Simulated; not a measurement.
FH5N2Si2

Input file:

```
crystal:
  periodic: [false, false, false]
  atoms:
    - { symbol: "N", position_ang: [-0.9606, 0.1409, 1.5473] }
    - { symbol: Si, position_ang: [-0.3238, 1.1262, 0.2809] }
    - { symbol: F, position_ang: [1.1513, 1.3498, 0.7884] }
    - { symbol: "N", position_ang: [-0.4001, -0.0151, -0.7724] }
    - { symbol: Si, position_ang: [0.4579, -0.778, -1.8131] }
    - { symbol: H, position_ang: [-0.8653, 0.7238, 2.3943] }
    - { symbol: H, position_ang: [-0.3472, -0.6044, 1.6193] }
    - { symbol: H, position_ang: [-1.2462, -0.5567, -0.5081] }
    - { symbol: H, position_ang: [1.2586, 0.2091, -2.55] }
    - { symbol: H, position_ang: [1.3586, -1.6468, -0.9838] }
basis:
  gaussian:
    orbitals: def2-TZVP
hamiltonian:
  xc: blyp
output:
  orbitals: {}
```

Launched as:

```sh
python
```

Computed with SCF blyp, Gaussian basis.

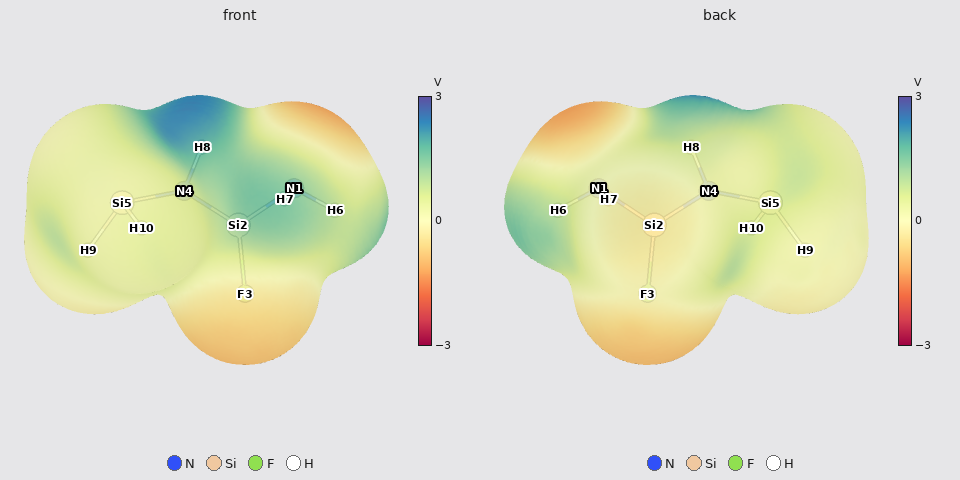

Figure 1. The molecular electrostatic potential painted on the density surface at 0.002 e/bohr³, seen from the front and from behind; the colour scale runs from red (negative) to blue (positive).

Where is the surface potential most negative and most positive?

The most negative region (about −1.2 V) lies over N1, the most positive (about +2.4 V) over Si5 and H8. N1 is a likely acceptor of a hydrogen bond.

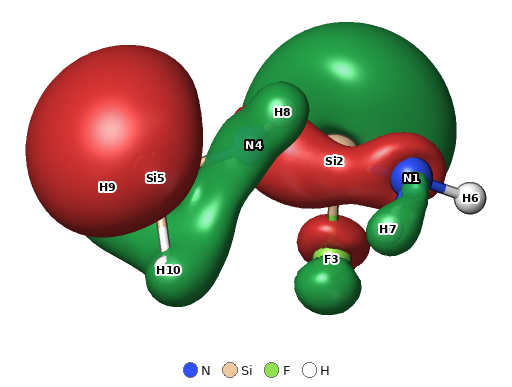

Figure 2. The HOMO at ±0.08 Å⁻³ᐟ² (green and red are the two phases), seen from one side.

Where does this orbital lie, and at what energy?

It lies mainly on Si2 (about 40 %), Si5 (about 35 %) and N4 (about 5 %). Its energy is −4.42 eV.

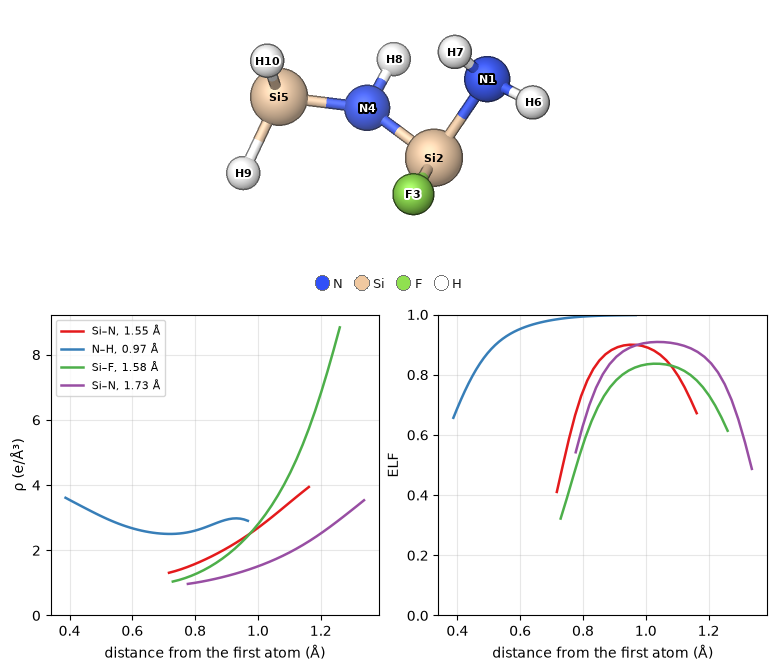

Figure 3. Total electron density and electron localisation function along straight lines between neighbouring atoms. The curves leave out the atomic cores. The structure is drawn too.

Compare the contacts.

Si–N (1.55 Å): the density is about 1.5 e/Å³ at the midpoint; the ELF peaks at about 0.90 between the atoms: a short, strongly polar bond.
N–H (0.97 Å): ρ is about 3.1 e/Å³ halfway; the ELF climbs to about 1 towards the hydrogen, as it does in any bond to H (an ordinary covalent bond to hydrogen).
Si–F (1.58 Å): ρ is about 1.2 e/Å³ halfway; the ELF peaks at about 0.85 in the valence shell of F, 0.6 Å from its nucleus, and is about 0.55 at the midpoint.
Si–N (1.73 Å): the density is about 1.1 e/Å³ at the midpoint; the ELF peaks at about 0.90 between the atoms (a shared but strongly polarised pair).

Run time: the run behind this (10 atoms in its input) took 13 s on one thread of Arm Neoverse V1. The host was shared, and the program was a development build.
